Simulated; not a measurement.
# AlH₂O₂F₃: molecular dynamics (part 2 of 3)

AlH₂O₂F₃; RKS r2SCAN/def2-SVP. It belongs to a series of runs on one base structure; here: dynamics from the highest image of the converged band.

Geometry of the input (Å):
```
Al -0.6846  0.0321  -0.2513
F  -0.5712  -1.6235  0.8085
F  -1.1903  -0.1715  -1.8150
F  -1.7052  0.8489  0.7677
H  0.3932  -1.3619  0.8036
O  1.1185  -0.3363  -0.1393
O  1.0248  1.1068  0.2450
H  1.6150  1.5054  -0.4193
```

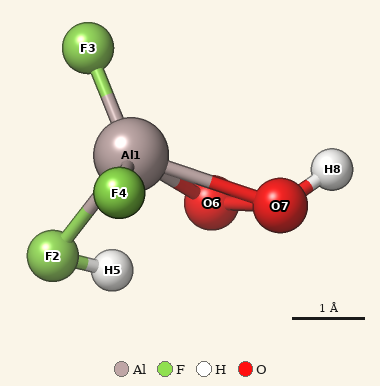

*The geometry at step 155 of the log (ball-and-stick view, seen at a tilt; atoms are numbered from 1 in the order of the input).*

The program's output, continued
```
md step   107: t =    53.50 fs  T =    59.8 K  F+E_penalty+E_count = -18859.44128319 eV  E_kin = 0.046411 eV  conserved = -18859.39487258 eV  (32 SCF iters)
md step   108: t =    54.00 fs  T =    58.8 K  F+E_penalty+E_count = -18859.44050431 eV  E_kin = 0.045637 eV  conserved = -18859.39486749 eV  (32 SCF iters)
md step   109: t =    54.50 fs  T =    56.9 K  F+E_penalty+E_count = -18859.43895966 eV  E_kin = 0.044113 eV  conserved = -18859.39484639 eV  (32 SCF iters)
md step   110: t =    55.00 fs  T =    54.4 K  F+E_penalty+E_count = -18859.43697773 eV  E_kin = 0.042159 eV  conserved = -18859.39481844 eV  (28 SCF iters)
md step   111: t =    55.50 fs  T =    51.8 K  F+E_penalty+E_count = -18859.43499519 eV  E_kin = 0.040201 eV  conserved = -18859.39479381 eV  (32 SCF iters)
md step   112: t =    56.00 fs  T =    49.8 K  F+E_penalty+E_count = -18859.43340221 eV  E_kin = 0.038623 eV  conserved = -18859.39477874 eV  (32 SCF iters)
md step   113: t =    56.50 fs  T =    48.6 K  F+E_penalty+E_count = -18859.43243813 eV  E_kin = 0.037663 eV  conserved = -18859.39477525 eV  (25 SCF iters)
md step   114: t =    57.00 fs  T =    48.2 K  F+E_penalty+E_count = -18859.43216182 eV  E_kin = 0.037381 eV  conserved = -18859.39478048 eV  (25 SCF iters)
md step   115: t =    57.50 fs  T =    48.6 K  F+E_penalty+E_count = -18859.43249642 eV  E_kin = 0.037707 eV  conserved = -18859.39478958 eV  (25 SCF iters)
md step   116: t =    58.00 fs  T =    49.7 K  F+E_penalty+E_count = -18859.43330863 eV  E_kin = 0.038511 eV  conserved = -18859.39479726 eV  (32 SCF iters)
md step   117: t =    58.50 fs  T =    51.2 K  F+E_penalty+E_count = -18859.43447923 eV  E_kin = 0.039676 eV  conserved = -18859.39480316 eV  (32 SCF iters)
md step   118: t =    59.00 fs  T =    53.0 K  F+E_penalty+E_count = -18859.43591559 eV  E_kin = 0.041106 eV  conserved = -18859.39480989 eV  (32 SCF iters)
md step   119: t =    59.50 fs  T =    55.0 K  F+E_penalty+E_count = -18859.43751196 eV  E_kin = 0.042691 eV  conserved = -18859.39482122 eV  (32 SCF iters)
md step   120: t =    60.00 fs  T =    57.1 K  F+E_penalty+E_count = -18859.43909613 eV  E_kin = 0.044259 eV  conserved = -18859.39483741 eV  (32 SCF iters)
md step   121: t =    60.50 fs  T =    58.8 K  F+E_penalty+E_count = -18859.44042766 eV  E_kin = 0.045575 eV  conserved = -18859.39485300 eV  (31 SCF iters)
md step   122: t =    61.00 fs  T =    59.9 K  F+E_penalty+E_count = -18859.44128063 eV  E_kin = 0.046422 eV  conserved = -18859.39485907 eV  (32 SCF iters)
md step   123: t =    61.50 fs  T =    60.2 K  F+E_penalty+E_count = -18859.44157620 eV  E_kin = 0.046727 eV  conserved = -18859.39484925 eV  (32 SCF iters)
md step   124: t =    62.00 fs  T =    60.2 K  F+E_penalty+E_count = -18859.44147546 eV  E_kin = 0.046650 eV  conserved = -18859.39482527 eV  (32 SCF iters)
md step   125: t =    62.50 fs  T =    60.0 K  F+E_penalty+E_count = -18859.44135145 eV  E_kin = 0.046554 eV  conserved = -18859.39479762 eV  (32 SCF iters)
md step   126: t =    63.00 fs  T =    60.4 K  F+E_penalty+E_count = -18859.44163060 eV  E_kin = 0.046850 eV  conserved = -18859.39478015 eV  (32 SCF iters)
md step   127: t =    63.50 fs  T =    61.6 K  F+E_penalty+E_count = -18859.44258134 eV  E_kin = 0.047798 eV  conserved = -18859.39478290 eV  (31 SCF iters)
md step   128: t =    64.00 fs  T =    63.6 K  F+E_penalty+E_count = -18859.44416092 eV  E_kin = 0.049354 eV  conserved = -18859.39480686 eV  (31 SCF iters)
md step   129: t =    64.50 fs  T =    66.0 K  F+E_penalty+E_count = -18859.44599835 eV  E_kin = 0.051154 eV  conserved = -18859.39484398 eV  (27 SCF iters)
md step   130: t =    65.00 fs  T =    67.9 K  F+E_penalty+E_count = -18859.44751549 eV  E_kin = 0.052634 eV  conserved = -18859.39488141 eV  (32 SCF iters)
md step   131: t =    65.50 fs  T =    68.6 K  F+E_penalty+E_count = -18859.44812714 eV  E_kin = 0.053221 eV  conserved = -18859.39490628 eV  (32 SCF iters)
md step   132: t =    66.00 fs  T =    67.7 K  F+E_penalty+E_count = -18859.44744409 eV  E_kin = 0.052534 eV  conserved = -18859.39490965 eV  (31 SCF iters)
md step   133: t =    66.50 fs  T =    65.1 K  F+E_penalty+E_count = -18859.44541593 eV  E_kin = 0.050527 eV  conserved = -18859.39488880 eV  (31 SCF iters)
md step   134: t =    67.00 fs  T =    61.3 K  F+E_penalty+E_count = -18859.44237488 eV  E_kin = 0.047527 eV  conserved = -18859.39484832 eV  (32 SCF iters)
md step   135: t =    67.50 fs  T =    56.9 K  F+E_penalty+E_count = -18859.43896160 eV  E_kin = 0.044162 eV  conserved = -18859.39479974 eV  (31 SCF iters)
md step   136: t =    68.00 fs  T =    53.1 K  F+E_penalty+E_count = -18859.43594100 eV  E_kin = 0.041182 eV  conserved = -18859.39475877 eV  (31 SCF iters)
md step   137: t =    68.50 fs  T =    50.6 K  F+E_penalty+E_count = -18859.43395401 eV  E_kin = 0.039214 eV  conserved = -18859.39474015 eV  (30 SCF iters)
md step   138: t =    69.00 fs  T =    49.7 K  F+E_penalty+E_count = -18859.43328990 eV  E_kin = 0.038539 eV  conserved = -18859.39475105 eV  (31 SCF iters)
md step   139: t =    69.50 fs  T =    50.3 K  F+E_penalty+E_count = -18859.43377506 eV  E_kin = 0.038987 eV  conserved = -18859.39478767 eV  (31 SCF iters)
md step   140: t =    70.00 fs  T =    51.6 K  F+E_penalty+E_count = -18859.43483350 eV  E_kin = 0.039997 eV  conserved = -18859.39483636 eV  (30 SCF iters)
md step   141: t =    70.50 fs  T =    52.6 K  F+E_penalty+E_count = -18859.43570231 eV  E_kin = 0.040824 eV  conserved = -18859.39487879 eV  (31 SCF iters)
md step   142: t =    71.00 fs  T =    52.6 K  F+E_penalty+E_count = -18859.43572016 eV  E_kin = 0.040822 eV  conserved = -18859.39489861 eV  (31 SCF iters)
md step   143: t =    71.50 fs  T =    51.2 K  F+E_penalty+E_count = -18859.43458285 eV  E_kin = 0.039696 eV  conserved = -18859.39488734 eV  (31 SCF iters)
md step   144: t =    72.00 fs  T =    48.5 K  F+E_penalty+E_count = -18859.43247478 eV  E_kin = 0.037627 eV  conserved = -18859.39484745 eV  (31 SCF iters)
md step   145: t =    72.50 fs  T =    45.4 K  F+E_penalty+E_count = -18859.43002598 eV  E_kin = 0.035233 eV  conserved = -18859.39479260 eV  (32 SCF iters)
md step   146: t =    73.00 fs  T =    43.0 K  F+E_penalty+E_count = -18859.42809400 eV  E_kin = 0.033350 eV  conserved = -18859.39474400 eV  (32 SCF iters)
md step   147: t =    73.50 fs  T =    42.2 K  F+E_penalty+E_count = -18859.42743277 eV  E_kin = 0.032710 eV  conserved = -18859.39472239 eV  (28 SCF iters)
md step   148: t =    74.00 fs  T =    43.4 K  F+E_penalty+E_count = -18859.42837429 eV  E_kin = 0.033636 eV  conserved = -18859.39473859 eV  (31 SCF iters)
md step   149: t =    74.50 fs  T =    46.3 K  F+E_penalty+E_count = -18859.43067026 eV  E_kin = 0.035885 eV  conserved = -18859.39478565 eV  (32 SCF iters)
md step   150: t =    75.00 fs  T =    50.0 K  F+E_penalty+E_count = -18859.43359199 eV  E_kin = 0.038749 eV  conserved = -18859.39484324 eV  (31 SCF iters)
md step   151: t =    75.50 fs  T =    53.3 K  F+E_penalty+E_count = -18859.43624639 eV  E_kin = 0.041360 eV  conserved = -18859.39488656 eV  (31 SCF iters)
md step   152: t =    76.00 fs  T =    55.5 K  F+E_penalty+E_count = -18859.43795682 eV  E_kin = 0.043058 eV  conserved = -18859.39489904 eV  (31 SCF iters)
md step   153: t =    76.50 fs  T =    56.3 K  F+E_penalty+E_count = -18859.43851828 eV  E_kin = 0.043639 eV  conserved = -18859.39487976 eV  (31 SCF iters)
md step   154: t =    77.00 fs  T =    55.9 K  F+E_penalty+E_count = -18859.43821628 eV  E_kin = 0.043375 eV  conserved = -18859.39484167 eV  (30 SCF iters)
md step   155: t =    77.50 fs  T =    55.2 K  F+E_penalty+E_count = -18859.43763253 eV  E_kin = 0.042829 eV  conserved = -18859.39480318 eV  (31 SCF iters)
md step   156: t =    78.00 fs  T =    54.9 K  F+E_penalty+E_count = -18859.43736299 eV  E_kin = 0.042584 eV  conserved = -18859.39477876 eV  (31 SCF iters)
md step   157: t =    78.50 fs  T =    55.5 K  F+E_penalty+E_count = -18859.43779139 eV  E_kin = 0.043017 eV  conserved = -18859.39477393 eV  (25 SCF iters)
md step   158: t =    79.00 fs  T =    57.0 K  F+E_penalty+E_count = -18859.43899822 eV  E_kin = 0.044212 eV  conserved = -18859.39478597 eV  (25 SCF iters)
md step   159: t =    79.50 fs  T =    59.3 K  F+E_penalty+E_count = -18859.44079790 eV  E_kin = 0.045990 eV  conserved = -18859.39480806 eV  (31 SCF iters)
md step   160: t =    80.00 fs  T =    61.9 K  F+E_penalty+E_count = -18859.44284245 eV  E_kin = 0.048009 eV  conserved = -18859.39483349 eV  (31 SCF iters)
md step   161: t =    80.50 fs  T =    64.3 K  F+E_penalty+E_count = -18859.44473108 eV  E_kin = 0.049874 eV  conserved = -18859.39485666 eV  (31 SCF iters)
md step   162: t =    81.00 fs  T =    66.1 K  F+E_penalty+E_count = -18859.44610324 eV  E_kin = 0.051231 eV  conserved = -18859.39487258 eV  (31 SCF iters)
md step   163: t =    81.50 fs  T =    66.8 K  F+E_penalty+E_count = -18859.44672060 eV  E_kin = 0.051844 eV  conserved = -18859.39487633 eV  (32 SCF iters)
md step   164: t =    82.00 fs  T =    66.6 K  F+E_penalty+E_count = -18859.44654193 eV  E_kin = 0.051677 eV  conserved = -18859.39486462 eV  (31 SCF iters)
md step   165: t =    82.50 fs  T =    65.7 K  F+E_penalty+E_count = -18859.44576753 eV  E_kin = 0.050929 eV  conserved = -18859.39483895 eV  (31 SCF iters)
md step   166: t =    83.00 fs  T =    64.5 K  F+E_penalty+E_count = -18859.44480823 eV  E_kin = 0.050001 eV  conserved = -18859.39480772 eV  (28 SCF iters)
md step   167: t =    83.50 fs  T =    63.7 K  F+E_penalty+E_count = -18859.44415253 eV  E_kin = 0.049369 eV  conserved = -18859.39478394 eV  (31 SCF iters)
md step   168: t =    84.00 fs  T =    63.7 K  F+E_penalty+E_count = -18859.44416869 eV  E_kin = 0.049390 eV  conserved = -18859.39477867 eV  (31 SCF iters)
md step   169: t =    84.50 fs  T =    64.7 K  F+E_penalty+E_count = -18859.44494021 eV  E_kin = 0.050146 eV  conserved = -18859.39479413 eV  (31 SCF iters)
md step   170: t =    85.00 fs  T =    66.3 K  F+E_penalty+E_count = -18859.44623367 eV  E_kin = 0.051411 eV  conserved = -18859.39482245 eV  (31 SCF iters)
md step   171: t =    85.50 fs  T =    68.0 K  F+E_penalty+E_count = -18859.44761613 eV  E_kin = 0.052765 eV  conserved = -18859.39485113 eV  (29 SCF iters)
md step   172: t =    86.00 fs  T =    69.3 K  F+E_penalty+E_count = -18859.44864271 eV  E_kin = 0.053772 eV  conserved = -18859.39487044 eV  (30 SCF iters)
md step   173: t =    86.50 fs  T =    69.8 K  F+E_penalty+E_count = -18859.44900737 eV  E_kin = 0.054131 eV  conserved = -18859.39487676 eV  (30 SCF iters)
md step   174: t =    87.00 fs  T =    69.3 K  F+E_penalty+E_count = -18859.44860526 eV  E_kin = 0.053734 eV  conserved = -18859.39487094 eV  (30 SCF iters)
md step   175: t =    87.50 fs  T =    67.9 K  F+E_penalty+E_count = -18859.44752594 eV  E_kin = 0.052671 eV  conserved = -18859.39485529 eV  (30 SCF iters)
md step   176: t =    88.00 fs  T =    66.0 K  F+E_penalty+E_count = -18859.44601944 eV  E_kin = 0.051187 eV  conserved = -18859.39483265 eV  (30 SCF iters)
md step   177: t =    88.50 fs  T =    64.0 K  F+E_penalty+E_count = -18859.44444959 eV  E_kin = 0.049642 eV  conserved = -18859.39480724 eV  (30 SCF iters)
md step   178: t =    89.00 fs  T =    62.5 K  F+E_penalty+E_count = -18859.44322208 eV  E_kin = 0.048436 eV  conserved = -18859.39478569 eV  (30 SCF iters)
md step   179: t =    89.50 fs  T =    61.8 K  F+E_penalty+E_count = -18859.44267688 eV  E_kin = 0.047901 eV  conserved = -18859.39477590 eV  (30 SCF iters)
md step   180: t =    90.00 fs  T =    62.1 K  F+E_penalty+E_count = -18859.44296390 eV  E_kin = 0.048180 eV  conserved = -18859.39478396 eV  (30 SCF iters)
md step   181: t =    90.50 fs  T =    63.4 K  F+E_penalty+E_count = -18859.44394944 eV  E_kin = 0.049139 eV  conserved = -18859.39481074 eV  (30 SCF iters)
md step   182: t =    91.00 fs  T =    64.9 K  F+E_penalty+E_count = -18859.44520592 eV  E_kin = 0.050356 eV  conserved = -18859.39484980 eV  (30 SCF iters)
md step   183: t =    91.50 fs  T =    66.1 K  F+E_penalty+E_count = -18859.44611656 eV  E_kin = 0.051229 eV  conserved = -18859.39488795 eV  (30 SCF iters)
md step   184: t =    92.00 fs  T =    66.0 K  F+E_penalty+E_count = -18859.44608352 eV  E_kin = 0.051174 eV  conserved = -18859.39490927 eV  (30 SCF iters)
md step   185: t =    92.50 fs  T =    64.3 K  F+E_penalty+E_count = -18859.44477597 eV  E_kin = 0.049874 eV  conserved = -18859.39490172 eV  (28 SCF iters)
md step   186: t =    93.00 fs  T =    61.2 K  F+E_penalty+E_count = -18859.44231359 eV  E_kin = 0.047449 eV  conserved = -18859.39486410 eV  (30 SCF iters)
md step   187: t =    93.50 fs  T =    57.3 K  F+E_penalty+E_count = -18859.43928101 eV  E_kin = 0.044472 eV  conserved = -18859.39480916 eV  (30 SCF iters)
md step   188: t =    94.00 fs  T =    53.9 K  F+E_penalty+E_count = -18859.43652864 eV  E_kin = 0.041769 eV  conserved = -18859.39475958 eV  (30 SCF iters)
md step   189: t =    94.50 fs  T =    51.7 K  F+E_penalty+E_count = -18859.43482370 eV  E_kin = 0.040086 eV  conserved = -18859.39473731 eV  (30 SCF iters)
md step   190: t =    95.00 fs  T =    51.3 K  F+E_penalty+E_count = -18859.43451224 eV  E_kin = 0.039760 eV  conserved = -18859.39475230 eV  (30 SCF iters)
md step   191: t =    95.50 fs  T =    52.3 K  F+E_penalty+E_count = -18859.43536520 eV  E_kin = 0.040568 eV  conserved = -18859.39479700 eV  (30 SCF iters)
md step   192: t =    96.00 fs  T =    53.9 K  F+E_penalty+E_count = -18859.43669061 eV  E_kin = 0.041840 eV  conserved = -18859.39485053 eV  (30 SCF iters)
md step   193: t =    96.50 fs  T =    55.1 K  F+E_penalty+E_count = -18859.43765199 eV  E_kin = 0.042763 eV  conserved = -18859.39488932 eV  (31 SCF iters)
md step   194: t =    97.00 fs  T =    55.1 K  F+E_penalty+E_count = -18859.43763319 eV  E_kin = 0.042735 eV  conserved = -18859.39489772 eV  (31 SCF iters)
md step   195: t =    97.50 fs  T =    53.7 K  F+E_penalty+E_count = -18859.43648547 eV  E_kin = 0.041612 eV  conserved = -18859.39487372 eV  (31 SCF iters)
md step   196: t =    98.00 fs  T =    51.2 K  F+E_penalty+E_count = -18859.43456692 eV  E_kin = 0.039739 eV  conserved = -18859.39482771 eV  (31 SCF iters)
md step   197: t =    98.50 fs  T =    48.7 K  F+E_penalty+E_count = -18859.43258560 eV  E_kin = 0.037808 eV  conserved = -18859.39477714 eV  (31 SCF iters)
md step   198: t =    99.00 fs  T =    47.2 K  F+E_penalty+E_count = -18859.43132736 eV  E_kin = 0.036587 eV  conserved = -18859.39473994 eV  (25 SCF iters)
md step   199: t =    99.50 fs  T =    47.2 K  F+E_penalty+E_count = -18859.43137350 eV  E_kin = 0.036645 eV  conserved = -18859.39472873 eV  (24 SCF iters)
these checks for a lower state are left out or cut short: starts, cluster_reference, orbital_swaps, neighbouring_geometries, increment
1039 factors; their error is unknown
mean field -18859.43289928 eV, -693.0713756657 hartree, gradient 8.2e-6 eV, S^2 0.000000; 0 other end points of the search recorded, 0 dependent functions left out
the calculation of the forces begins
reference -18859.43291190 eV, -693.0713761297 hartree; 29, 29 occupied and 69, 69 virtual orbitals, 1039 factors
1039 factors; their error is unknown
mean field -18859.43289928 eV, -693.0713756657 hartree, gradient 8.1e-6 eV, S^2 0.000000; 1 other end points of the search recorded, 0 dependent functions left out
the calculation of the forces begins
reference -18859.43291190 eV, -693.0713761297 hartree; 29, 29 occupied and 69, 69 virtual orbitals, 1039 factors
md step   200: t =   100.00 fs  T =    49.2 K  F+E_penalty+E_count = -18859.43289928 eV  E_kin = 0.038152 eV  conserved = -18859.39474752 eV  (28 SCF iters)
```

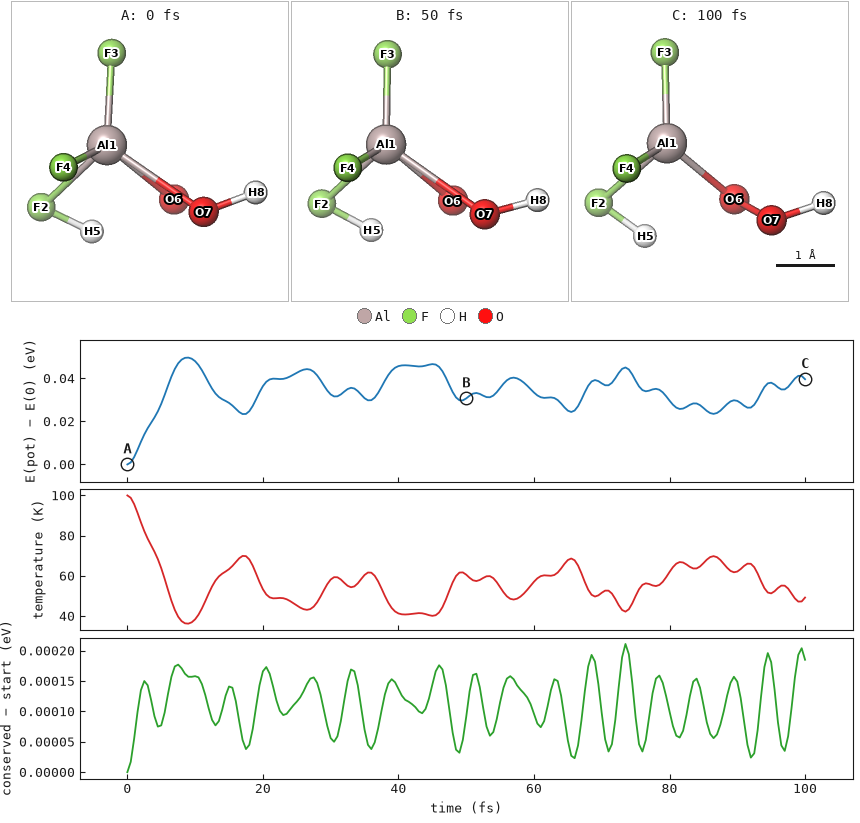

*Frames of the molecular dynamics (ball-and-stick, seen at a tilt) above the curves, on which the letters mark them.*

The trajectory kept here has 201 frames over 100 fs. The temperature starts at 100 K, ranges from 36 to 100 K and averages 58 K over the second half. The potential energy ends 0.040 eV above its first value. The conserved quantity stays within 0.00021 eV. After an unweighted best fit of the last frame on the first, the root-mean-square displacement is 0.14 Å.

```
Total energy: -18859.43291190 eV, -693.0713761297 hartree
Atom 0 at    -0.691067     0.011416    -0.289633 Å, force    -0.536231    -0.033911     0.280024 eV/Å
Atom 1 at    -0.625898    -1.688444     0.740486 Å, force     0.657824     0.384089     0.147893 eV/Å
Atom 2 at    -1.271677    -0.274538    -1.794920 Å, force    -0.145440    -0.084617    -0.522127 eV/Å
Atom 3 at    -1.644236     0.860762     0.755831 Å, force    -0.027884     0.132703     0.095427 eV/Å
Atom 4 at     0.295281    -1.370996     0.937363 Å, force    -0.425412    -0.340270    -0.299992 eV/Å
Atom 5 at     1.052657    -0.207693    -0.104880 Å, force     0.310834    -0.234027     0.394109 eV/Å
Atom 6 at     1.182575     1.199584     0.332386 Å, force     0.396300     0.152329    -0.436530 eV/Å
Atom 7 at     1.840714     1.494791    -0.331888 Å, force    -0.229991     0.023705     0.341196 eV/Å
Dipole moment:     0.652632    -0.036922     0.070958 e Å
```

Trajectory as extended XYZ (Å, eV, eV/Å), 25 of the 201 frames kept, from step=0 to step=200
```
8
Properties=species:S:1:pos:R:3:forces:R:3 step=0 time_fs=0.0 energy=-18859.47249 temperature=100.0
Al   -0.6846    0.0321   -0.2513   -0.0007  -0.0001  -0.0054
F    -0.5712   -1.6235    0.8085   -0.0077  -0.0024   0.0014
F    -1.1903   -0.1715   -1.8150   -0.0011  -0.0006   0.0018
F    -1.7052    0.8489    0.7677    0.0009   0.0002   0.0002
H     0.3932   -1.3619    0.8036    0.0062  -0.0027   0.0018
O     1.1185   -0.3364   -0.1393    0.0006   0.0037  -0.0010
O     1.0248    1.1068    0.2450    0.0039   0.0036  -0.0024
H     1.6150    1.5054   -0.4193   -0.0021  -0.0016   0.0036
8
Properties=species:S:1:pos:R:3:forces:R:3 step=8 time_fs=4.0 energy=-18859.45068 temperature=72.0
Al   -0.6946    0.0288   -0.2527    0.3751   0.0443   0.2480
F    -0.5731   -1.6284    0.8025   -0.2406  -0.0398  -0.1922
F    -1.1918   -0.1772   -1.8099   -0.0737  -0.0393  -0.2383
F    -1.6990    0.8569    0.7663   -0.0953   0.0464   0.0625
H     0.3862   -1.3805    0.7157    0.3383   0.0884   0.3162
O     1.1295   -0.3313   -0.1302   -0.2089  -0.0140  -0.2825
O     1.0285    1.1105    0.2472   -0.0433   0.0538   0.0068
H     1.6028    1.5222   -0.4275   -0.0515  -0.1398   0.0795
8
Properties=species:S:1:pos:R:3:forces:R:3 step=17 time_fs=8.5 energy=-18859.42298 temperature=36.4
Al   -0.7032    0.0252   -0.2526    0.6051  -0.1034   0.4687
F    -0.5763   -1.6340    0.7938    0.5551   0.2143  -0.3946
F    -1.1943   -0.1839   -1.8064   -0.1003  -0.0495  -0.3767
F    -1.6930    0.8664    0.7653   -0.1600   0.0935   0.1056
H     0.4154   -1.3861    0.6741   -0.4136   0.1082   0.4533
O     1.1394   -0.3260   -0.1232   -0.3599  -0.1401  -0.4011
O     1.0317    1.1147    0.2504   -0.2260  -0.0687   0.2116
H     1.5893    1.5232   -0.4336    0.0995  -0.0543  -0.0669
```

Cost: the r2SCAN/def2-SVP dynamics run behind this (8 atoms in its input) took 11 min of wall time on 2 threads of Arm Neoverse V1, with a peak memory of 0.16 GiB. Launch command: `dft run input.yaml --threads 2 --pin off --max-ram 3072MiB --backend cpu --events-out ev --progress --plain --runs-dir out`. The host was shared, so the time is rough. The program was a development build.
